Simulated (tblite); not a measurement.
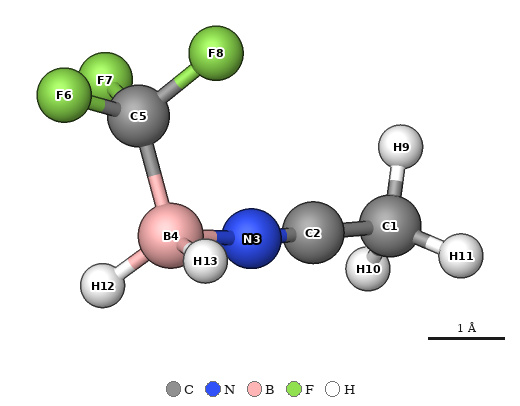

The structure as given in the input (ball-and-stick view, seen at a tilt; atoms are numbered from 1 in the order of the input).

## C3H5BF3N: molecular dynamics

The run: molecular dynamics of C3H5BF3N. Method and program: GFN2-xTB Langevin dynamics, gas phase (tblite 0.8.0).

**The input**
```
{"job": {"kind": "md", "xc": "GFN2-xTB", "basis": "xTB", "temperature": 600, "steps": 2000, "every": 50}, "charge": 0, "multiplicity": 1}
C      2.440306     0.100438     1.035506
C      1.274719     0.006160     0.223238
N      0.339326    -0.070288    -0.437300
B     -0.934275    -0.151058    -1.164599
C     -2.062439     0.009216     0.017984
F     -3.332281    -0.039801    -0.427676
F     -1.965505     1.180108     0.707620
F     -1.979695    -0.949975     0.981982
H      2.141663     0.167025     2.082088
H      3.007883     0.991737     0.767734
H      3.062921    -0.783360     0.896019
H     -0.989196     0.761573    -1.915465
H     -1.007815    -1.221289    -1.663453
```

The first line tells a small driver script what to run in tblite; the rest is the geometry in Å.

Run on 1 CPU thread, shared host.

Run as:
```bash
OMP_NUM_THREADS=1 python <driver script> task.json out
```

**What the program printed**
```
t/fs     T/K      E/eV
    0.0   500.1   -743.61996
   25.0   334.7   -743.08456
   50.0   464.3   -743.21506
   75.0   484.2   -743.03173
  100.0   596.6   -743.08874
  125.0   561.7   -742.77652
  150.0   480.0   -741.99421
  175.0   922.3   -742.72242
  200.0   625.4   -742.31492
  225.0   945.3   -742.68751
  250.0   803.9   -742.55229
  275.0   622.5   -742.45870
  300.0   821.5   -742.36099
  325.0   705.1   -742.52564
  350.0   846.3   -742.50982
  375.0   719.8   -742.18163
  400.0   726.4   -742.78334
  425.0   534.1   -742.16147
  450.0   813.9   -742.40418
  475.0   812.0   -742.04766
  500.0   504.1   -741.76288
  525.0   737.5   -742.11439
  550.0   919.8   -742.51956
  575.0   774.6   -742.20080
  600.0   775.2   -742.25362
  625.0   612.6   -741.94904
  650.0  1035.7   -742.76989
  675.0   702.3   -742.25437
  700.0   998.0   -742.60283
  725.0  1130.6   -742.16017
  750.0   950.7   -742.77622
  775.0   740.4   -742.26721
  800.0   789.7   -742.53985
  825.0   631.7   -742.20728
  850.0   813.7   -742.55790
  875.0   623.0   -742.32218
  900.0   743.1   -742.63873
  925.0   815.0   -742.86097
  950.0   621.8   -742.58555
  975.0   642.5   -742.32477
 1000.0   814.5   -742.52931
```

**Trajectory as extended XYZ (Å, eV, eV/Å), 16 of the 41 frames kept, from step=0 to step=40**
```
13
Properties=species:S:1:pos:R:3:forces:R:3 step=0 time_fs=0.0 energy=-743.61996 temperature=500.1
C     2.4403    0.1004    1.0355    0.0009   0.0007   0.0015
C     1.2747    0.0062    0.2232   -0.0061  -0.0002  -0.0002
N     0.3393   -0.0703   -0.4373    0.0055   0.0014   0.0018
B    -0.9343   -0.1511   -1.1646    0.0054  -0.0007   0.0000
C    -2.0624    0.0092    0.0180   -0.0059  -0.0003  -0.0011
F    -3.3323   -0.0398   -0.4277   -0.0019   0.0009   0.0018
F    -1.9655    1.1801    0.7076   -0.0002  -0.0035   0.0011
F    -1.9797   -0.9500    0.9820   -0.0002   0.0034   0.0012
H     2.1417    0.1670    2.0821   -0.0064  -0.0006   0.0051
H     3.0079    0.9917    0.7677    0.0057   0.0014  -0.0038
H     3.0629   -0.7834    0.8960    0.0045  -0.0018  -0.0034
H    -0.9892    0.7616   -1.9155   -0.0013  -0.0038  -0.0013
H    -1.0078   -1.2213   -1.6635    0.0001   0.0029  -0.0026
13
Properties=species:S:1:pos:R:3:forces:R:3 step=3 time_fs=75.0 energy=-743.03173 temperature=484.2
C     2.5503    0.0307    1.1288    0.6671  -1.7168   0.7318
C     1.4502    0.1479    0.2657   -0.7931   0.1964   0.3579
N     0.4894    0.0641   -0.3509   -1.5117   0.3723  -0.8518
B    -0.8251   -0.0147   -1.1003   -0.3576   0.8707   1.7592
C    -2.1111   -0.0286   -0.0067    0.4929   1.4537   0.1025
F    -3.2953   -0.2149   -0.6187    0.1602  -0.4135  -0.0104
F    -2.3279    1.1503    0.7044    0.3689  -0.1528  -0.4007
F    -1.9836   -0.9141    0.9806   -0.1200  -0.8744   0.3380
H     2.4215    0.4309    2.1788    0.2924   0.1785  -1.5511
H     3.4417    0.2532    0.5258   -0.0069   0.5301   0.8050
H     2.6088   -1.0857    1.2851    0.1027   0.6349   0.0532
H    -1.1017    0.8356   -1.8240    0.4781   0.8547  -0.4157
H    -0.9066   -1.0156   -1.5801    0.2270  -1.9339  -0.9181
13
Properties=species:S:1:pos:R:3:forces:R:3 step=5 time_fs=125.0 energy=-742.77652 temperature=561.7
C     2.4499    0.0666    1.3557   -2.9342   1.5888   0.6898
C     1.2249   -0.1203    0.5071    0.2009   0.8902  -0.5386
N     0.3477    0.0566   -0.2540    2.9265  -0.8314   1.9164
B    -0.7552    0.0925   -1.1639   -0.2354  -0.1913  -1.5409
C    -2.0242    0.0834   -0.1209   -0.5097  -1.9315  -0.7170
F    -3.2054   -0.2020   -0.7165   -0.2801   0.1282  -0.5076
F    -2.2706    1.0712    0.6763   -0.0976   2.9029   0.6437
F    -1.9370   -0.8989    0.8221    0.6539  -1.3132   0.0133
H     2.5653    1.1590    1.5042    0.1840  -0.1431  -0.8957
H     3.3341   -0.3833    1.0366    0.9608  -0.7142  -0.9186
H     2.3166   -0.1532    2.4210   -0.5193  -0.9304  -0.2386
H    -0.6213    1.0557   -1.8875   -0.2549   0.0050   0.7341
H    -0.7403   -0.8526   -2.0058   -0.0948   0.5401   1.3596
13
Properties=species:S:1:pos:R:3:forces:R:3 step=8 time_fs=200.0 energy=-742.31492 temperature=625.4
C     2.3997    0.3313    1.3225    1.3202   0.9894  -0.3242
C     1.3764    0.1173    0.3858    1.7806   0.2082   1.1792
N     0.4459    0.2376   -0.2336   -3.7843  -0.7987  -2.9651
B    -0.8447    0.0787   -1.1445    0.9591   5.8924   4.1798
C    -2.0597   -0.0672   -0.0994   -0.9933  -0.0052   1.5795
F    -3.2280   -0.2998   -0.7866    0.7168   0.6182   0.9141
F    -2.2660    0.9856    0.8644   -0.0198  -1.0453  -1.6798
F    -1.9470   -1.1261    0.7592   -0.0147   0.0073  -0.3173
H     2.7396    1.3940    1.1836   -0.0072  -0.6743  -0.1251
H     3.3266   -0.3189    1.0514   -1.7628   0.7317   1.4051
H     1.7987    0.4333    2.2591    1.2805  -1.0747  -0.0479
H    -0.9577    1.2273   -1.5316    0.1612  -0.6295  -0.3301
H    -0.8902   -0.7333   -1.7814    0.3637  -4.2197  -3.4683
13
Properties=species:S:1:pos:R:3:forces:R:3 step=11 time_fs=275.0 energy=-742.45870 temperature=622.5
C     2.4171    0.9309    1.5003   -4.1888  -1.2808   0.3824
C     1.2762    0.6246    0.5815   -2.2526   1.2392  -0.3458
N     0.2593    0.5566   -0.0166    3.2374  -0.3830   1.3287
B    -0.7822    0.1770   -0.9955    1.4493  -1.4669  -1.8630
C    -2.0761   -0.3560   -0.1731    0.7652   1.5408  -1.0473
F    -3.2790   -0.3653   -0.8159    0.2106   0.8360   0.4853
F    -1.9869    0.5969    0.8297   -1.9427  -0.5173   0.8189
F    -2.0478   -1.5478    0.3708    0.3942  -1.0187   1.0296
H     3.0038    1.6939    1.1691    1.3301   2.1751  -1.0898
H     2.9290    0.0189    1.3549    0.9804  -1.0321   1.0071
H     1.9916    1.2348    2.5386    0.7726  -1.0367  -1.6110
H    -0.9418    1.0842   -1.7053   -0.5148   0.6456   0.1091
H    -0.2702   -0.6812   -1.7435   -0.2409   0.2989   0.7957
13
Properties=species:S:1:pos:R:3:forces:R:3 step=13 time_fs=325.0 energy=-742.52564 temperature=705.1
C     2.3628    1.0179    1.4535    1.0652  -2.1174  -0.4124
C     1.2816    0.9805    0.5434    1.1223  -1.2034   0.5955
N     0.4354    0.7266   -0.1675   -2.8006  -1.0937  -1.5508
B    -0.7626    0.0442   -0.9431    1.2308   2.2776  -0.3836
C    -2.0513   -0.3083   -0.1261   -0.7244  -1.2796   2.2224
F    -3.1582   -0.1324   -0.8991    0.3400   0.0441   1.2075
F    -2.2538    0.1219    1.2164   -0.2391   0.6116  -1.6343
F    -2.0025   -1.6503    0.1520   -0.4981  -0.2631  -0.3512
H     3.3866    0.8582    0.9681   -1.4891   0.0581   0.6096
H     2.1913    0.3384    2.3362    0.1959   0.3144  -1.0996
H     2.2598    1.9688    1.7919    0.5101   3.0612   1.4831
H    -1.1686    0.8036   -1.7580    0.5589   0.1486  -0.2262
H    -0.3768   -0.9627   -1.3308    0.7281  -0.5584  -0.4600
13
Properties=species:S:1:pos:R:3:forces:R:3 step=16 time_fs=400.0 energy=-742.78334 temperature=726.4
C     2.3739    1.3574    1.2799    1.0558  -0.2702  -3.3457
C     1.1956    0.9088    0.6527   -0.9420  -0.9879  -1.2181
N     0.3973    0.3490    0.0244    0.1163   1.7141   0.5345
B    -0.7572    0.4002   -0.8983   -0.8894  -0.4070  -0.6936
C    -2.0374   -0.3530   -0.1451   -0.4223   0.0466   0.6063
F    -3.2774    0.0141   -0.6680    1.1682   0.2080   1.0820
F    -1.9854   -0.1980    1.2726   -0.5778   0.6852  -1.3593
F    -2.1038   -1.6758   -0.2029    0.3248  -0.9482  -0.4772
H     2.6978    0.5164    1.7994    0.9732  -1.0245   1.4358
H     2.1745    2.2235    1.8028   -0.0812   1.5854   1.3398
H     3.1437    1.5696    0.4223   -1.1249  -0.2016   1.4059
H    -1.1758    1.5466   -1.1521    0.8270  -0.9173   0.2760
H    -0.3836   -0.2829   -1.8432   -0.4278   0.5176   0.4136
13
Properties=species:S:1:pos:R:3:forces:R:3 step=19 time_fs=475.0 energy=-742.04766 temperature=812.0
C     2.4832    1.0781    1.3695    0.5316  -2.2433  -2.0099
C     1.4143    0.7916    0.3750    0.1876  -0.4359   0.2617
N     0.4951    0.3229   -0.1717    1.1410   1.7988   1.1740
B    -0.7272    0.1428   -0.9667    0.4158  -0.6106   0.6763
C    -2.1106   -0.2127    0.0325    0.8760  -1.6060  -2.5160
F    -3.1615    0.0734   -0.8130   -0.0121   0.4551   1.2866
F    -2.2946    0.1395    1.2991   -0.2972   0.5843  -0.2205
F    -2.1971   -1.6187    0.0638    0.0878   0.7901   0.4282
H     2.3514    0.0859    1.8986   -0.3462   1.7318   1.1100
H     2.3929    2.1426    1.6833    0.0707  -1.4179   0.4628
H     3.5850    0.7967    1.0651   -1.8144   1.2427  -0.3723
H    -0.7884    1.1322   -1.6843   -0.3107  -0.9389   0.4145
H    -0.4295   -0.9710   -1.3589   -0.5299   0.6497  -0.6954
13
Properties=species:S:1:pos:R:3:forces:R:3 step=21 time_fs=525.0 energy=-742.11439 temperature=737.5
C     2.6726    0.5440    1.3286    0.3436  -2.4648  -2.1368
C     1.4190    0.5620    0.6062    0.9602   0.2550  -0.3971
N     0.5406    0.5366   -0.1463    0.3733   0.0609   1.2066
B    -0.6216    0.1972   -0.8720   -2.4375   0.1008  -0.8226
C    -2.1638   -0.2171   -0.0777    1.1809   0.3402   1.2937
F    -3.1043    0.2277   -0.9002   -0.5550  -0.3604   0.3702
F    -2.4002    0.3545    1.2055    0.1395  -0.6630  -1.5611
F    -2.3672   -1.6085    0.1459    0.2425   2.0553  -0.4365
H     3.1454   -0.5509    1.1970   -1.4099   1.8202   1.2910
H     2.5462    1.0649    2.2269   -0.1621  -0.3142   1.7897
H     3.4901    1.0605    0.8721    0.1405   0.9249  -1.0036
H    -0.8535    0.7953   -1.9188    0.1644   0.3963   1.1777
H    -0.4981   -0.8498   -1.2399    1.0196  -2.1511  -0.7712
13
Properties=species:S:1:pos:R:3:forces:R:3 step=24 time_fs=600.0 energy=-742.25362 temperature=775.2
C     2.7196    0.2822    1.3462   -0.6652  -0.1178  -0.7428
C     1.3209    0.0930    0.8261    2.5466  -0.6423   0.3434
N     0.3660    0.0138    0.1781    0.5156   0.6202   1.7475
B    -0.7277    0.7070   -0.4727    1.6422   1.6845  -3.2765
C    -2.1264    0.0593   -0.2964   -1.6893  -2.4040   2.3441
F    -3.2182   -0.0020   -1.1138    1.3402   0.5251   0.6931
F    -2.5629    0.5494    0.9464   -0.4753  -0.2579  -1.0471
F    -1.9156   -1.3110    0.0611   -0.3826   0.9964  -0.6145
H     3.6008    0.0437    0.6364   -1.7975   0.2425   0.8304
H     2.9655   -0.1088    2.3443   -0.5337  -0.5637  -0.5237
H     2.6703    1.3455    1.5465    0.3518   0.5763  -0.2861
H    -0.7284    1.9169   -0.2305    0.0122  -0.9450   0.1170
H    -0.2118    0.5275   -1.6164   -0.8651   0.2857   0.4151
13
Properties=species:S:1:pos:R:3:forces:R:3 step=27 time_fs=675.0 energy=-742.25437 temperature=702.3
C     2.2816   -0.5604    1.5546   -1.3634  -0.7939   3.1460
C     1.4434    0.2023    0.8155   -1.9171   1.4079  -2.3024
N     0.6289    0.8445    0.3282   -1.9817   0.1268  -0.6903
B    -0.7950    1.1531   -0.4658    0.4981  -0.8153   1.3460
C    -2.1235   -0.0084   -0.1933    3.0905   0.8720  -0.2173
F    -2.6920    0.0271   -1.4036   -0.8338  -0.8355  -0.0906
F    -3.0177    0.2685    0.7352   -0.9772   1.0436   0.4373
F    -1.7954   -1.2871    0.1937    0.3605  -0.2620  -0.9374
H     3.2929   -0.4781    1.4100    2.2379   0.5182  -0.1186
H     1.9971   -1.5874    1.5317   -0.2026  -1.0230  -0.4350
H     1.8480   -0.2229    2.5429    1.3271  -0.3482   0.0485
H    -1.2253    2.1571   -0.0834    0.0477   0.5015   0.3453
H    -0.3541    1.2213   -1.5383   -0.2860  -0.3922  -0.5315
13
Properties=species:S:1:pos:R:3:forces:R:3 step=29 time_fs=725.0 energy=-742.16017 temperature=1130.6
C     2.0630   -0.8880    1.5716    0.9429   2.4119  -4.1895
C     1.0002   -0.0464    1.0324    0.6562  -0.9475   0.4339
N     0.3578    0.5892    0.3210   -0.4144   1.2636   0.1683
B    -0.8568    1.3736   -0.0061   -0.4684  -0.2065  -0.5806
C    -1.9410    0.1564   -0.2744    0.9536  -0.6974   0.4693
F    -2.4211   -0.0230   -1.5070   -0.2912   0.1662  -0.1552
F    -2.9178    0.5216    0.5412   -1.6803  -0.7944   0.1761
F    -1.5792   -1.1733    0.0972   -0.2930   1.1855  -0.0422
H     2.8818   -0.0659    1.6758   -0.9459  -1.7522   0.8580
H     2.3715   -1.3362    0.5054   -0.2893  -0.0829   2.3030
H     1.7953   -1.5951    2.3212    0.1977   0.0042   0.3039
H    -1.2830    1.9973    0.8896    0.4394  -0.2106   1.0493
H    -1.0931    2.1620   -0.8548    1.1926  -0.3400  -0.7942
13
Properties=species:S:1:pos:R:3:forces:R:3 step=32 time_fs=800.0 energy=-742.53985 temperature=789.7
C     2.2215   -1.0821    1.3220    0.9739   1.7854  -2.0283
C     1.1424   -0.1141    1.2556   -0.1142  -0.2966  -1.0550
N     0.3947    0.5255    0.6348    1.1164  -1.0116   1.3865
B    -0.5767    1.2265   -0.0896   -2.9070   0.8028   0.5613
C    -2.0045    0.1889   -0.2270    0.2878   0.9710   1.7165
F    -2.2416    0.1296   -1.4944   -0.5787  -0.5703  -2.1981
F    -3.2370    0.6498    0.2952    1.4932  -0.4937   0.0214
F    -1.8615   -1.1050    0.2127   -0.1283   0.5207   0.0363
H     2.9911   -0.8650    2.0715   -0.7418  -0.6582   0.3284
H     2.7928   -0.7089    0.3530   -0.7706  -1.1341   1.2584
H     1.8423   -2.1024    1.1505    0.4202   0.5456   0.5319
H    -1.0137    2.2112    0.5569    0.7000  -0.7231  -0.7967
H    -0.2478    1.3610   -1.2188    0.2491   0.2621   0.2373
13
Properties=species:S:1:pos:R:3:forces:R:3 step=35 time_fs=875.0 energy=-742.32218 temperature=623.0
C     2.3792   -0.9194    1.2750   -1.3044  -2.0508  -2.0424
C     1.2015   -0.2507    0.9268    2.1514  -1.0436   1.3314
N     0.2774    0.3801    0.7935   -2.2462   1.3244  -0.9230
B    -0.7441    1.1767    0.0537    0.3142   0.8348   2.1643
C    -1.9734    0.2326   -0.2227   -2.6392   0.6932   0.2757
F    -2.2074   -0.1972   -1.4468    0.7011  -0.3587  -1.5702
F    -3.2633    0.8679   -0.0299    1.3514  -0.7609   0.8777
F    -1.8955   -0.9066    0.4776   -0.6134  -0.3128   0.7740
H     2.6315   -1.2271    2.2015   -0.4867  -0.5430   3.8801
H     3.2596   -0.5123    1.0034    2.7090   2.4820  -1.5760
H     2.4264   -1.8687    0.7468   -0.5218  -0.5281  -0.6207
H    -0.8612    2.1698    0.7330   -0.4614  -0.4694  -0.3277
H    -0.2098    1.3457   -0.8984    1.0459   0.7329  -2.2432
13
Properties=species:S:1:pos:R:3:forces:R:3 step=37 time_fs=925.0 energy=-742.86097 temperature=815.0
C     2.3135   -1.0416    1.0504    3.6213   2.8466   2.1841
C     1.2163   -0.3100    0.6246   -0.3484   0.8208  -1.2669
N     0.4462    0.4149    0.1668    0.0686  -0.1575   0.1568
B    -0.7509    1.2698    0.1030    0.0545  -0.3420  -0.6004
C    -2.0264    0.3010   -0.1131    0.2921  -2.1133   0.0065
F    -2.2520   -0.3880   -1.2914    0.2599   0.8785   0.1710
F    -3.1369    0.9214    0.1877   -1.0932   0.5051  -0.0116
F    -1.9931   -0.7988    0.7642    0.1606   0.5706  -0.0155
H     2.5196   -0.7141    2.1319   -0.5635  -0.3121  -0.8000
H     3.3757   -0.7595    0.6424   -2.0484  -0.3834  -0.2220
H     2.2219   -2.0507    1.1114   -0.5069  -2.8056  -0.3250
H    -0.8275    1.6592    1.1704   -0.2423   0.4984   1.3692
H    -0.7532    2.1686   -0.6353    0.3457  -0.0062  -0.6463
13
Properties=species:S:1:pos:R:3:forces:R:3 step=40 time_fs=1000.0 energy=-742.52931 temperature=814.5
C     2.4387   -0.8477    1.1103    2.3011  -1.1074   1.3477
C     1.3681   -0.1398    0.5868    0.7681  -0.6722   1.4121
N     0.4424    0.4215    0.2562   -2.4670   1.9829  -1.0646
B    -0.7651    1.2312   -0.0196   -0.7762   1.1440   0.2387
C    -2.0937    0.1945   -0.0172    1.3761  -0.8039  -1.4808
F    -2.2486   -0.3220   -1.3848   -0.1780   0.6978   1.9828
F    -3.1773    0.8496    0.3118   -0.9073   0.0419  -0.1456
F    -2.0871   -0.9615    0.7251    0.1355   0.6614  -0.3038
H     3.3686   -0.3975    0.8373    0.7553   1.2200  -0.2381
H     2.5741   -1.7482    0.5801   -0.4885  -1.6471  -0.8422
H     2.6690   -1.1655    2.1844   -1.4857   0.9398  -0.9043
H    -0.8725    2.2014    0.7885    0.2162  -1.5010  -0.0905
H    -0.9121    1.8796   -1.0437    0.7503  -0.9564   0.0886
```

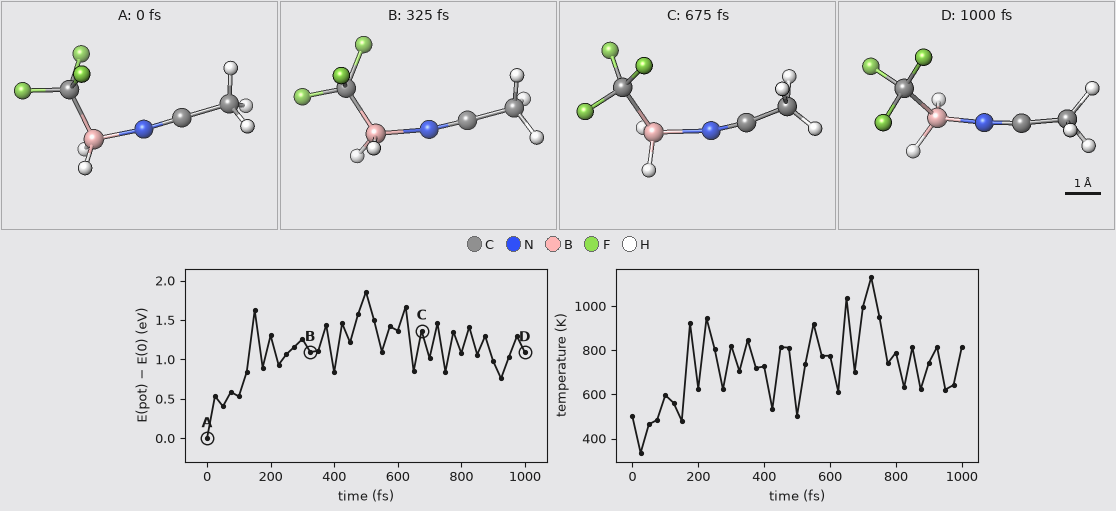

Frames of the molecular dynamics (ball-and-stick, seen at a tilt) above the curves, on which the letters mark them. The trajectory kept here has 41 frames over 1000 fs. The temperature starts at 500 K, ranges from 335 to 1131 K and averages 780 K over the second half. The potential energy ends 1.091 eV above its first value. After an unweighted best fit of the last frame on the first, the root-mean-square displacement is 1.25 Å, and H9 has moved furthest (2.09 Å).

**Summary**

- outcome: finished
- mean temperature over the second half: 780 K
- trajectory: 41 frames kept, 1000 fs
- wall time: 28 s
- peak memory: 0.19 GiB
